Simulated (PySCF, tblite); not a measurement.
# C5H5NS: bond homolysis, EPR parameters

Wanted: bond homolysis, EPR parameters for C5H5NS (`S=c1cccc[nH]1`).

Computed with tblite 0.8.0 and PySCF 2.14.0 and routines of our own; the level stands in each step. Atoms count from 0.

### Step 1. The starting structure

12 atoms, charge 0, multiplicity 1; geometry from: start built from the parent or by distance geometry.

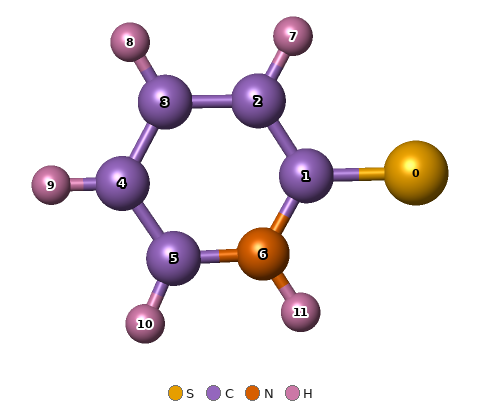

The starting geometry (sulfur amber, carbon purple, nitrogen orange, hydrogen pink).

### Step 2. Relaxing the molecule with GFN2-xTB

The job: settings as JSON, then the geometry in Å.

```
{"job": {"kind": "relax", "xc": "GFN2-xTB", "basis": "xTB"}, "charge": 0, "multiplicity": 1}
S      2.990000     0.259100    -0.012100
C      1.330500     0.121700    -0.026000
C      0.530600     1.218700    -0.011100
C     -0.880100     1.117700    -0.031800
C     -1.462000    -0.150500     0.014800
C     -0.613500    -1.244900     0.005900
N      0.740500    -1.100400     0.000400
H      0.999300     2.229400    -0.021000
H     -1.468700     1.997700    -0.021700
H     -2.538200    -0.237200     0.011100
H     -0.988600    -2.260100     0.019500
H      1.362700    -1.952600     0.019800
```

On the command line:

```
OMP_NUM_THREADS=1 python redox_run.py task.json out
```

This one command runs all jobs of the session in turn.

Standard output:

```text
step      E/eV     max force
  0    -527.81944    4.239
  1    -528.01751    1.499
  2    -528.04969    0.397
  3    -528.06045    0.305
  4    -528.07084    0.291
  5    -528.07449    0.180
  6    -528.07645    0.153
  7    -528.07972    0.158
  8    -528.08165    0.103
  9    -528.08228    0.052
 10    -528.08250    0.046
 11    -528.08274    0.048
 12    -528.08295    0.046
 13    -528.08305    0.024
 14    -528.08309    0.012
 15    -528.08310    0.013
 16    -528.08312    0.012
 17    -528.08313    0.008
```

The steps of the relaxation:

```
step  energy from step 0 (eV)  largest force (eV/Å)
   0                   0.0000                4.2389
   1                  -0.1981                1.4989
   2                  -0.2303                0.3967
   3                  -0.2410                0.3047
   4                  -0.2514                0.2913
   5                  -0.2550                0.1804
   6                  -0.2570                0.1526
   7                  -0.2603                0.1583
   8                  -0.2622                0.1025
   9                  -0.2628                0.0522
  10                  -0.2631                0.0457
  11                  -0.2633                0.0478
  12                  -0.2635                0.0461
  13                  -0.2636                0.0237
  14                  -0.2636                0.0118
  15                  -0.2637                0.0127
  16                  -0.2637                0.0121
  17                  -0.2637                0.0075
```

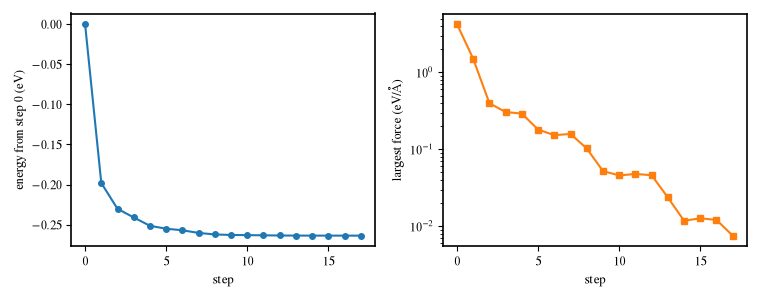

Energy and largest force along the relaxation.

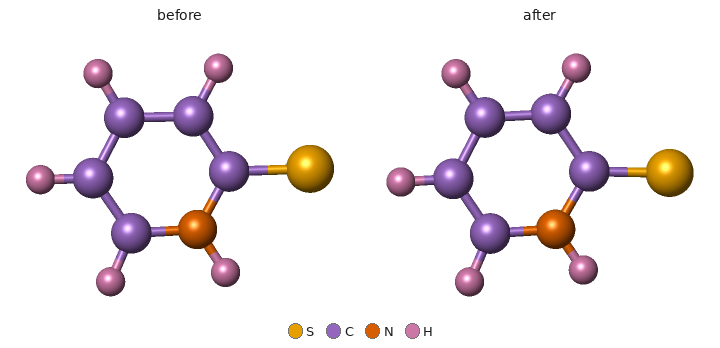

Before and after, at one scale.

Close pairs (by a distance rule), those that changed most:

```
  bond  before (Å)  after (Å)  change (Å)
 C1–C2       1.358      1.423      +0.065
 C2–C3       1.414      1.359      -0.056
N6–H11       1.055      1.013      -0.042
 C2–H7       1.114      1.078      -0.036
 C4–C5       1.385      1.359      -0.026
 C3–C4       1.396      1.418      +0.022
 C3–H8       1.059      1.079      +0.021
 C1–N6       1.357      1.376      +0.018
```

The next job starts from the end point, and lists it.

### Step 3. Vibrational analysis with GFN2-xTB

The job: settings as JSON, then the geometry in Å.

```
{"job": {"kind": "ir", "xc": "GFN2-xTB", "basis": "xTB"}, "charge": 0, "multiplicity": 1}
S      3.005069     0.178594    -0.014332
C      1.353878     0.128556    -0.010112
C      0.500966     1.267678    -0.018855
C     -0.850631     1.129776    -0.013883
C     -1.436395    -0.161283     0.001870
C     -0.618307    -1.245904     0.010050
N      0.722569    -1.093567     0.003988
H      0.977094     2.234692    -0.029500
H     -1.490531     1.998954    -0.021104
H     -2.506062    -0.279199     0.007145
H     -0.990681    -2.259207     0.022215
H      1.335429    -1.900461     0.010463
```

Standard output:

```text
mode    cm-1     km/mol
  1     136.3      3.43
  2     278.8      5.87
  3     331.4      0.10
  4     423.5     10.24
  5     434.0      1.07
  6     582.3      0.25
  7     629.9     15.13
  8     683.0     99.06
  9     744.2      0.33
 10     766.5      8.01
 11     865.9      0.05
 12     884.7      0.72
 13     926.8      0.01
 14     957.9      4.86
 15    1055.6      1.19
 16    1100.0     25.29
 17    1142.7     92.26
 18    1162.5      6.02
 19    1204.6     10.69
 20    1251.3      3.27
 21    1318.7      6.69
 22    1412.0     75.69
 23    1418.1      4.64
 24    1522.0    214.83
 25    1606.3     94.96
 26    3087.5     10.88
 27    3091.8     17.94
 28    3119.6      6.07
 29    3131.1     13.88
 30    3383.5     25.88
ZPE 231.194  H(298)-E 249.114  G(298)-E 152.259 kJ/mol  S 324.85 J/(mol K)
```

Which atoms move in the most intense modes:

```
cm⁻¹  km/mol                                atoms
 683    99.1                             H11 75 %
1100    25.3  H9 21 %, C5 15 %, H8 14 %, H11 13 %
1143    92.3           C1 39 %, H11 19 %, H9 13 %
1412    75.7  N6 20 %, C1 20 %, C3 17 %, H11 14 %
1522   214.8   C4 31 %, C3 20 %, C5 18 %, C2 11 %
1606    95.0   C2 25 %, C5 25 %, C3 24 %, C4 16 %
3092    17.9                              H8 88 %
3384    25.9                             H11 94 %
```

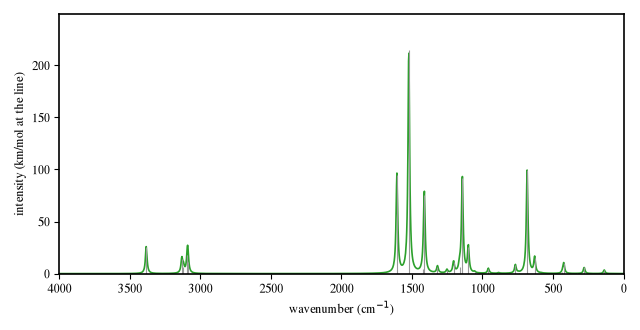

The infrared spectrum from these modes, unscaled. Lines are broadened to a width of 14 cm⁻¹ (Lorentzian).

### Step 4. Relaxing the molecule at PBE0-D3(BJ)/def2-SVP

Settings changed since step 3:

```diff
@@ -1,2 +1,2 @@
-{"job": {"kind": "ir", "xc": "GFN2-xTB", "basis": "xTB"}, "charge": 0, "multiplicity": 1}
+{"job": {"xc": "PBE0", "basis": "def2-SVP", "d3": "d3bj", "grid": 1, "kind": "geom"}, "charge": 0, "multiplicity": 1}
 S      3.005069     0.178594    -0.014332
```

Standard output:

```text
step   0  E = -645.76076629  max force = 0.012745
step   1  E = -645.76218415  max force = 0.003100
step   2  E = -645.76221582  max force = 0.000352
step   3  E = -645.76221587  max force = 0.000050
optimisation converged
```

It took 42 s on 1 thread of Arm Neoverse N1, shared host.

The steps of the relaxation:

```
step  energy from step 0 (eV)  largest force component (eV/Å)
   0                   0.0000                          0.6554
   1                  -0.0386                          0.1594
   2                  -0.0394                          0.0181
   3                  -0.0394                          0.0026
```

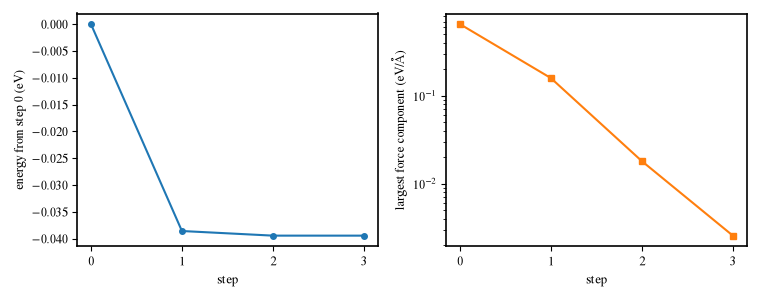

Energy and largest force along the relaxation.

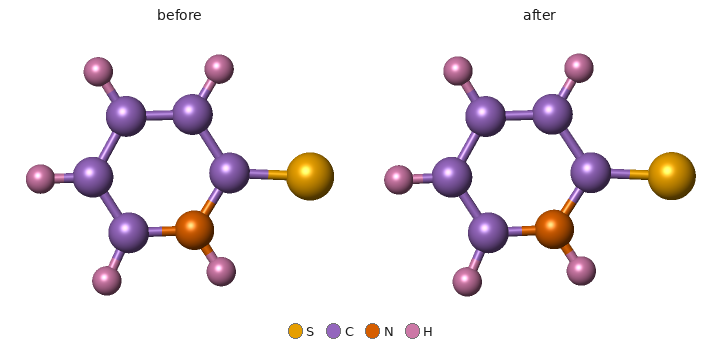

The geometry before (left) and after (right).

Distances of close pairs at the start and the end, largest changes first:

```
  bond  before (Å)  after (Å)  change (Å)
 C3–H8       1.079      1.093      +0.014
 C4–H9       1.076      1.089      +0.013
 C1–C2       1.423      1.436      +0.013
 C2–H7       1.078      1.090      +0.012
C5–H10       1.080      1.091      +0.012
 C2–C3       1.359      1.369      +0.010
 S0–C1       1.652      1.660      +0.009
 C1–N6       1.376      1.383      +0.007
```

The next job starts from the end point, and lists it.

```
                         at the end point                value
  point group (found at 0.08 Å tolerance)                   Cs
rotational constants (GHz, main isotopes)  5.726, 1.657, 1.285
                        dipole moment (D)                 5.18
```

### Step 5. Single point (C5H5NS): M06-2X/def2-TZVP

Geometry: PBE0-D3(BJ)/def2-SVP.

The job: settings as JSON, then the geometry in Å.

```
{"job": {"kind": "sp", "xc": "M06-2X", "basis": "def2-TZVP", "grid": 3}, "charge": 0, "multiplicity": 1}
S      3.040077     0.184337    -0.015425
C      1.380416     0.133263    -0.009922
C      0.501436     1.268612    -0.020260
C     -0.859570     1.123276    -0.014834
C     -1.456555    -0.167205     0.001290
C     -0.624034    -1.249163     0.011359
N      0.719321    -1.081071     0.005894
H      0.973844     2.250966    -0.032614
H     -1.497305     2.010957    -0.022992
H     -2.537519    -0.301566     0.005675
H     -0.979390    -2.281006     0.023980
H      1.336911    -1.888671     0.013310
```

Standard output:

```text
coarse grid: 49696 points
cycle   1  E = -646.3734940258  dE =  1.592e+00  |g| = 4.911e-01  |ddm| = 3.043e+00
cycle   2  E = -646.3108587477  dE =  6.264e-02  |g| = 7.385e-01  |ddm| = 1.799e+00
cycle   3  E = -646.4576392968  dE = -1.468e-01  |g| = 7.245e-02  |ddm| = 9.421e-01
cycle   4  E = -646.4586555772  dE = -1.016e-03  |g| = 4.137e-02  |ddm| = 1.159e-01
cycle   5  E = -646.4590544948  dE = -3.989e-04  |g| = 1.138e-02  |ddm| = 4.998e-02
cycle   6  E = -646.4590868792  dE = -3.238e-05  |g| = 4.318e-03  |ddm| = 1.245e-02
cycle   7  E = -646.4590935703  dE = -6.691e-06  |g| = 1.622e-03  |ddm| = 9.030e-03
final grid: 152416 points
cycle   8  E = -646.4599205133  dE = -8.981e-06  |g| = 2.815e-03  |ddm| = 2.414e-02
cycle   9  E = -646.4599197518  dE =  7.616e-07  |g| = 3.363e-03  |ddm| = 5.923e-03
cycle  10  E = -646.4599224496  dE = -2.698e-06  |g| = 3.900e-04  |ddm| = 3.174e-03
cycle  11  E = -646.4599224970  dE = -4.732e-08  |g| = 1.505e-04  |ddm| = 6.209e-04
cycle  12  E = -646.4599225083  dE = -1.137e-08  |g| = 6.893e-05  |ddm| = 4.152e-04
cycle  13  E = -646.4599225103  dE = -1.991e-09  |g| = 3.173e-05  |ddm| = 1.447e-04
converged SCF energy = -646.4599225103
```

It took 66 s on 1 thread of Arm Neoverse N1, shared host; peak memory 0.75 GiB.

### Step 6. Geometry optimisation with GFN2-xTB

This step treats C5H4NS radical, labelled `S=c1[c]ccc[nH]1` (the label fixes atoms and charge, not where charge and spin sit).

The job: settings as JSON, then the geometry in Å.

```
{"job": {"kind": "relax", "xc": "GFN2-xTB", "basis": "xTB"}, "charge": 0, "multiplicity": 2}
S      3.056300     0.178200    -0.020700
C      1.369700     0.141900    -0.032900
C      0.518900     1.261000    -0.017100
C     -0.862100     1.137900    -0.035400
C     -1.459800    -0.171000     0.012600
C     -0.635000    -1.250900     0.002600
N      0.719700    -1.075200    -0.005100
H     -1.485900     2.020000    -0.018000
H     -2.528500    -0.308400     0.004400
H     -0.988700    -2.283700     0.029300
H      1.330000    -1.892600     0.006400
```

Standard output:

```text
step      E/eV     max force
  0    -511.39106    1.915
  1    -511.44465    0.713
  2    -511.46249    0.352
  3    -511.47335    0.172
  4    -511.47502    0.109
  5    -511.47589    0.070
  6    -511.47635    0.066
  7    -511.47689    0.056
  8    -511.47718    0.046
  9    -511.47734    0.046
 10    -511.47745    0.033
 11    -511.47752    0.027
 12    -511.47757    0.022
 13    -511.47759    0.014
 14    -511.47761    0.012
 15    -511.47762    0.007
```

Along the way:

```
step  energy from step 0 (eV)  largest force (eV/Å)
   0                   0.0000                1.9155
   1                  -0.0536                0.7130
   2                  -0.0714                0.3516
   3                  -0.0823                0.1720
   4                  -0.0840                0.1093
   5                  -0.0848                0.0704
   6                  -0.0853                0.0659
   7                  -0.0858                0.0559
   8                  -0.0861                0.0459
   9                  -0.0863                0.0456
  10                  -0.0864                0.0329
  11                  -0.0865                0.0273
  12                  -0.0865                0.0220
  13                  -0.0865                0.0142
  14                  -0.0866                0.0122
  15                  -0.0866                0.0066
```

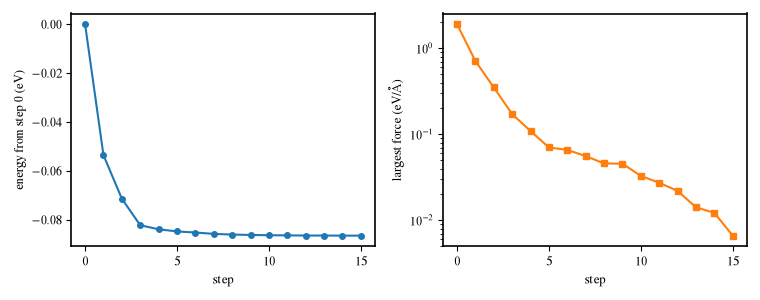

Energy and largest force along the relaxation.

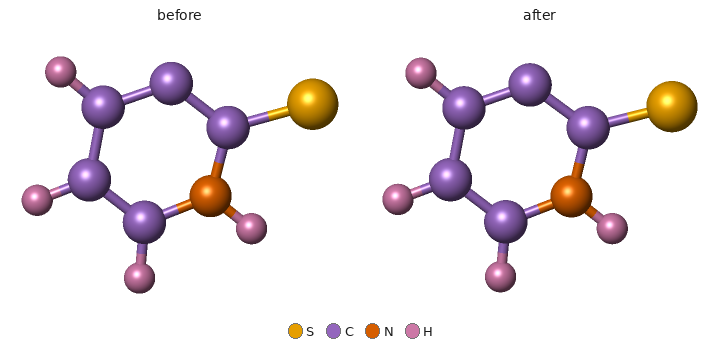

The geometry before (left) and after (right).

Close pairs (by a distance rule), those that changed most:

```
  bond  before (Å)  after (Å)  change (Å)
 C2–C3       1.387      1.344      -0.043
 S0–C1       1.687      1.659      -0.028
 C3–C4       1.440      1.426      -0.014
 C5–N6       1.366      1.353      -0.013
 C5–H9       1.092      1.080      -0.012
N6–H10       1.020      1.014      -0.007
 C4–C5       1.359      1.356      -0.002
 C1–C2       1.406      1.408      +0.002
```

The next job starts from the end point, and lists it.

### Step 7. Vibrational analysis with GFN2-xTB

The job: settings as JSON, then the geometry in Å.

```
{"job": {"kind": "ir", "xc": "GFN2-xTB", "basis": "xTB"}, "charge": 0, "multiplicity": 2}
S      3.022914     0.142739    -0.025661
C      1.363942     0.148500    -0.019566
C      0.482228     1.246462    -0.028354
C     -0.856557     1.131255    -0.018678
C     -1.446141    -0.167199     0.000283
C     -0.614302    -1.238584     0.008326
N      0.728505    -1.076212    -0.002076
H     -1.495555     2.001197    -0.023835
H     -2.516080    -0.286464     0.008230
H     -0.970784    -2.257433     0.023245
H      1.336468    -1.887157     0.004234
```

Standard output:

```text
mode    cm-1     km/mol
  1     107.8      2.24
  2     276.2      1.68
  3     281.4      5.45
  4     421.7      2.54
  5     423.7      5.03
  6     559.2     12.59
  7     594.4     27.41
  8     668.2     80.50
  9     724.3      3.88
 10     757.2      9.55
 11     856.3      1.01
 12     870.4      0.04
 13     905.6     41.47
 14    1053.3     41.91
 15    1067.8     32.84
 16    1113.5     32.02
 17    1137.7      1.92
 18    1217.2      4.66
 19    1267.1      8.06
 20    1330.3     25.45
 21    1392.4     10.54
 22    1454.4     48.09
 23    1597.4      8.25
 24    3079.7     10.00
 25    3084.5      5.16
 26    3116.5     17.78
 27    3370.2     20.75
ZPE 195.759  H(298)-E 214.060  G(298)-E 114.738 kJ/mol  S 333.13 J/(mol K)
```

Which atoms move in the most intense modes:

```
cm⁻¹  km/mol                                atoms
 594    27.4            C1 48 %, C2 18 %, N6 14 %
 668    80.5                             H10 75 %
 906    41.5   C2 27 %, N6 24 %, C4 17 %, C5 13 %
1053    41.9   C4 22 %, C3 19 %, H7 17 %, C5 14 %
1068    32.8   C1 34 %, H8 20 %, H9 14 %, N6 12 %
1114    32.0  C1 39 %, H10 21 %, H8 12 %, H7 11 %
1330    25.4  C4 21 %, H9 18 %, C3 15 %, H10 13 %
1454    48.1   C2 32 %, C3 27 %, C5 20 %, C4 14 %
```

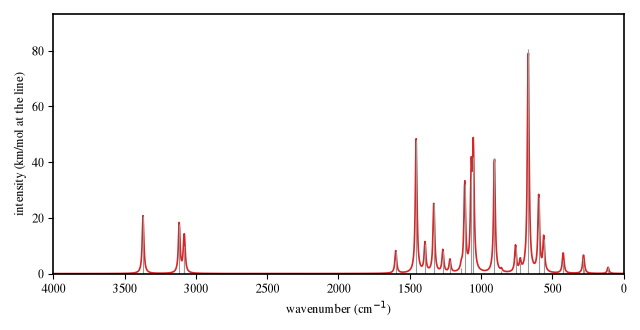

The infrared spectrum from these modes, unscaled. Lines are broadened to a width of 14 cm⁻¹ (Lorentzian).

### Step 8. Optimising the geometry at PBE0-D3(BJ)/def2-SVP

This step treats C₅H₄NS radical, labelled `S=c1[c]ccc[nH]1` (the label fixes atoms and charge, not where charge and spin sit).

Settings changed since step 7:

```diff
@@ -1,2 +1,2 @@
-{"job": {"kind": "ir", "xc": "GFN2-xTB", "basis": "xTB"}, "charge": 0, "multiplicity": 2}
+{"job": {"xc": "PBE0", "basis": "def2-SVP", "d3": "d3bj", "grid": 1, "kind": "geom"}, "charge": 0, "multiplicity": 2}
 S      3.022914     0.142739    -0.025661
```

Standard output:

```text
step   0  E = -645.06969522  max force = 0.019667
step   1  E = -645.07192386  max force = 0.009736
step   2  E = -645.07217430  max force = 0.001342
step   3  E = -645.07218017  max force = 0.000275
optimisation converged
```

Run time: 63 s. Hardware: 1 thread of Arm Neoverse N1, shared host.

The steps of the relaxation:

```
step  energy from step 0 (eV)  largest force component (eV/Å)
   0                   0.0000                          1.0113
   1                  -0.0606                          0.5006
   2                  -0.0675                          0.0690
   3                  -0.0676                          0.0141
```

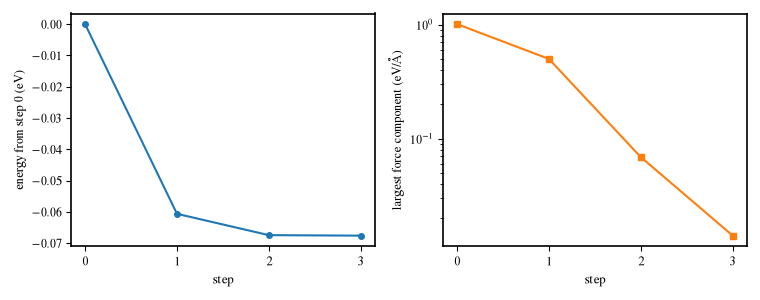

Energy and force, step by step.

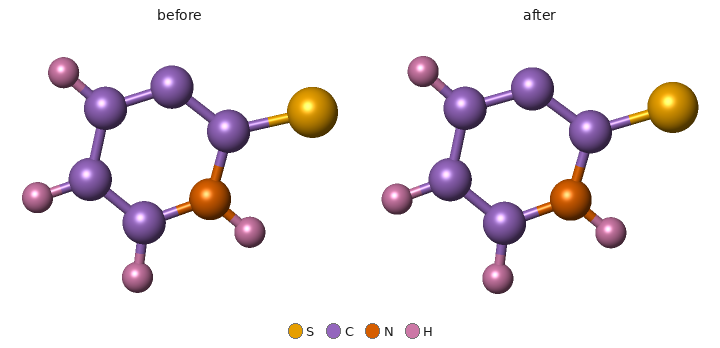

Before and after, at one scale.

Distances of close pairs at the start and the end, largest changes first:

```
 bond  before (Å)  after (Å)  change (Å)
C3–H7       1.079      1.094      +0.015
C4–H8       1.077      1.090      +0.013
C5–H9       1.080      1.091      +0.012
C4–C5       1.356      1.367      +0.010
C1–N6       1.380      1.388      +0.008
C2–C3       1.344      1.352      +0.008
C3–C4       1.426      1.432      +0.005
C1–C2       1.408      1.413      +0.005
```

The next job starts from the end point, and lists it.

```
                         at the end point                value
  point group (found at 0.08 Å tolerance)                   Cs
rotational constants (GHz, main isotopes)  6.117, 1.649, 1.299
                        dipole moment (D)                 5.58
                                     ⟨S²⟩                0.768
```

### Step 9. Single point (C₅H₄NS radical, S=c1[c]ccc[nH]1): M06-2X/def2-TZVP

Geometry: PBE0-D3(BJ)/def2-SVP.

The job: settings as JSON, then the geometry in Å.

```
{"job": {"kind": "sp", "xc": "M06-2X", "basis": "def2-TZVP", "grid": 3}, "charge": 0, "multiplicity": 2}
S      3.045862     0.241767    -0.027964
C      1.390861     0.136438    -0.017321
C      0.478523     1.215839    -0.024409
C     -0.870816     1.139781    -0.016378
C     -1.454759    -0.167248     0.001222
C     -0.615554    -1.245926     0.009046
N      0.732032    -1.084851     0.000099
H     -1.506137     2.030625    -0.022858
H     -2.535483    -0.308591     0.008474
H     -0.974149    -2.276321     0.022593
H      1.347969    -1.895082     0.005906
```

Standard output:

```text
coarse grid: 47224 points
cycle   1  E = -645.6669763473  dE =  1.632e+00  |g| = 3.578e-01  |ddm| = 2.083e+00
cycle   2  E = -645.5763603102  dE =  9.062e-02  |g| = 5.857e-01  |ddm| = 1.514e+00
cycle   3  E = -645.7661666678  dE = -1.898e-01  |g| = 5.126e-02  |ddm| = 8.521e-01
cycle   4  E = -645.7681513104  dE = -1.985e-03  |g| = 3.162e-02  |ddm| = 1.147e-01
cycle   5  E = -645.7688483347  dE = -6.970e-04  |g| = 1.243e-02  |ddm| = 4.160e-02
cycle   6  E = -645.7690049496  dE = -1.566e-04  |g| = 7.229e-03  |ddm| = 2.395e-02
cycle   7  E = -645.7690617971  dE = -5.685e-05  |g| = 2.887e-03  |ddm| = 1.203e-02
cycle   8  E = -645.7690788713  dE = -1.707e-05  |g| = 1.617e-03  |ddm| = 7.175e-03
cycle   9  E = -645.7690854487  dE = -6.577e-06  |g| = 8.740e-04  |ddm| = 4.371e-03
final grid: 142608 points
cycle  10  E = -645.7697939313  dE = -1.059e-05  |g| = 1.559e-03  |ddm| = 1.787e-02
cycle  11  E = -645.7697949727  dE = -1.041e-06  |g| = 1.278e-03  |ddm| = 3.629e-03
cycle  12  E = -645.7697959422  dE = -9.696e-07  |g| = 4.225e-04  |ddm| = 2.053e-03
cycle  13  E = -645.7697962775  dE = -3.353e-07  |g| = 2.595e-04  |ddm| = 8.238e-04
cycle  14  E = -645.7697965834  dE = -3.058e-07  |g| = 1.332e-04  |ddm| = 1.154e-03
cycle  15  E = -645.7697966796  dE = -9.624e-08  |g| = 7.763e-05  |ddm| = 8.312e-04
cycle  16  E = -645.7697966951  dE = -1.553e-08  |g| = 3.313e-05  |ddm| = 3.097e-04
cycle  17  E = -645.7697966977  dE = -2.569e-09  |g| = 1.786e-05  |ddm| = 1.043e-04
converged SCF energy = -645.7697966977
```

It took 2.2 min on 1 thread of Arm Neoverse N1, shared host; peak memory 0.91 GiB.

(Continued in part 2 of 4.)
